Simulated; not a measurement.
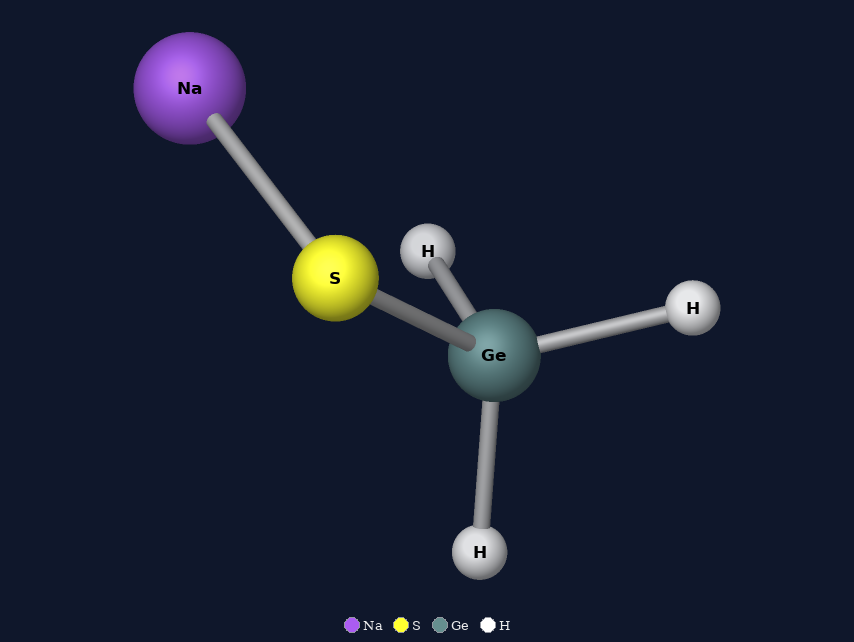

The geometry was computed by an optimisation with PBE0-D4/def2-TZVP. No frequency run is at hand to confirm it as a minimum. Level of theory: RKS PBE0-D4/def2-TZVPP.

Predict the main results.

The species is GeH₃NaS.
- HOMO energy (Kohn–Sham orbital): −5.62 eV
- LUMO energy (Kohn–Sham orbital): −1.64 eV
- HOMO–LUMO gap: 3.99 eV

Timing: the PBE0-D4/def2-TZVPP run behind this (6 atoms in its input) needed 2.9 s on 2 threads of Arm Neoverse V1. The host was shared with other jobs. The program was a development build.
